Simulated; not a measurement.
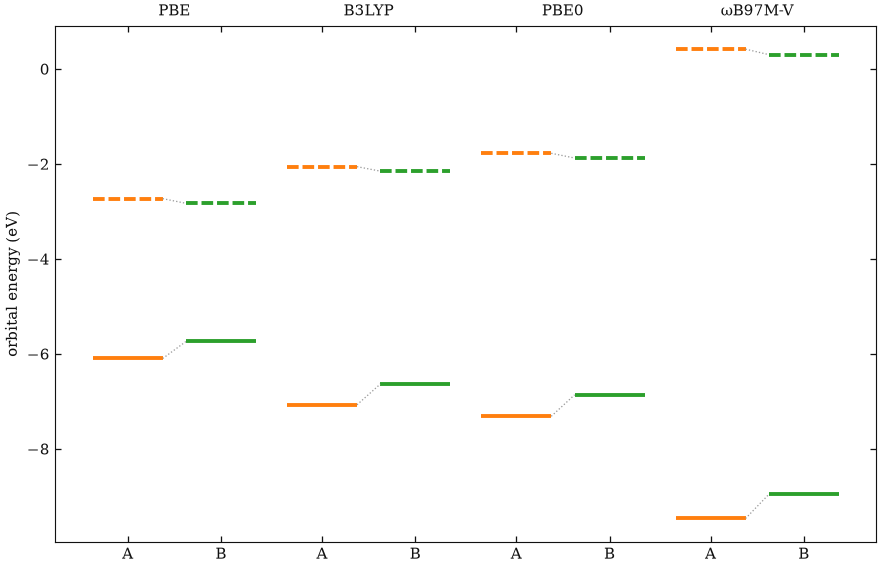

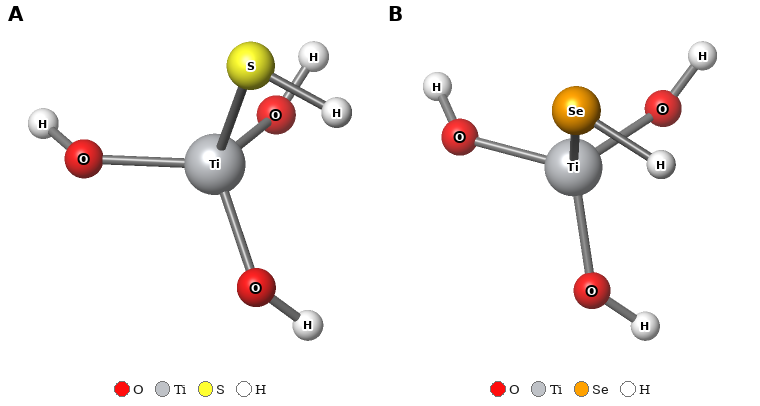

One change: A, TiH₄SO₃ (SMILES [OH][Ti]([OH])([OH])[SH]), becomes B, TiH₄SeO₃ (SMILES [OH][Ti]([OH])([OH])[SeH]). SH on Ti is replaced by SeH. HOMO (solid) and LUMO (dashed) computed in def2-TZVPP at PBE0-D4/def2-TZVP geometries, both minima by their frequencies, gas phase. Empty levels above zero depend strongly on the basis.

**What does the change do to HOMO and LUMO?**

PBE: the HOMO rises by 0.36 eV, the LUMO falls by 0.10 eV, and the separation goes from 3.37 to 2.91 eV. B3LYP: the HOMO rises by 0.44 eV, the LUMO falls by 0.09 eV, and the separation goes from 5.02 to 4.48 eV. PBE0: the HOMO rises by 0.45 eV, the LUMO falls by 0.10 eV, and the separation goes from 5.54 to 4.99 eV. ωB97M-V: the HOMO rises by 0.51 eV, the LUMO falls by 0.12 eV, and the separation goes from 9.88 to 9.26 eV.

**Do the functionals agree on the effect?**

They agree on the direction for both levels; the HOMO shift lies between 0.36 and 0.51 eV and the LUMO shift between −0.12 and −0.09 eV, while the separations themselves differ by up to 6.5 eV between functionals.
